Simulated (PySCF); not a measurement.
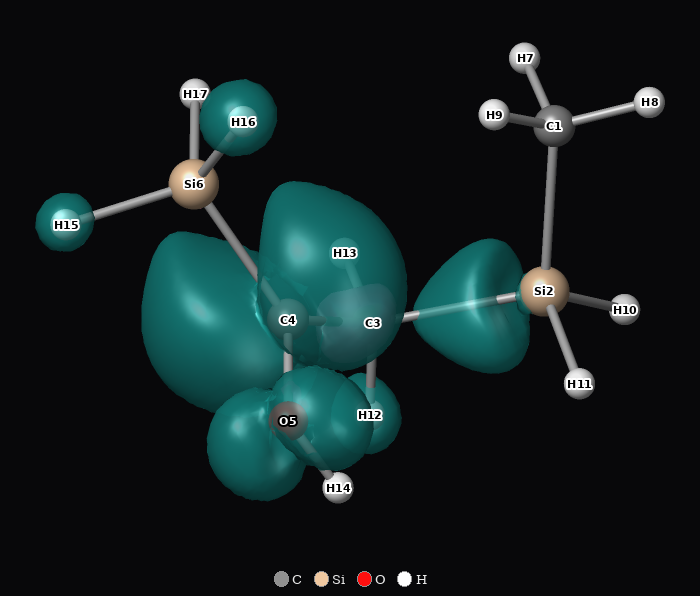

Figure 1: C3H11OSi2 (SMILES C[SiH2]C[C](O)[SiH3]) (doublet). Isosurfaces of the spin density (α minus β) at +0.02 (teal) and −0.02 e/Å³ (pink), seen at an oblique angle.

Geometry: GFN2-xTB.

All numbers below come from PySCF 2.14.0, density-fitted response routines, UKS B3LYP, pcH-1 on C H O Si, non-relativistic, mean-field spin-orbit, GIAO.

```csv
atom,x (Å),y (Å),z (Å)
C,1.8823,0.2122,1.0886
Si,1.2355,-1.2504,0.0793
C,-0.1011,-0.5935,-1.1518
C,-1.2719,-0.0535,-0.4403
O,-2.1560,-0.9559,0.0983
Si,-1.5820,1.7191,-0.0140
H,2.3105,0.9770,0.4463
H,2.6497,-0.0979,1.7914
H,1.0785,0.6753,1.6537
H,2.3011,-1.8944,-0.6990
H,0.6039,-2.2601,0.9419
H,-0.3929,-1.4194,-1.8095
H,0.3418,0.1842,-1.7707
H,-1.9326,-1.8499,-0.1902
H,-2.9679,2.0764,-0.3364
H,-1.3759,2.0418,1.4107
H,-0.6300,2.5011,-0.8092
```

Where is the unpaired spin?

Answer. The unpaired spin (1 electron) lies mostly on C4 (about 0.5) and O5 (about 0.2), in electrons by Hirshfeld's partition.

Cost: the PySCF run behind this (17 atoms in its input) took 1.7 min of wall time on one thread of Arm Neoverse V1, with a peak memory of 1 GiB. The host was shared with other jobs, which can slow a run.
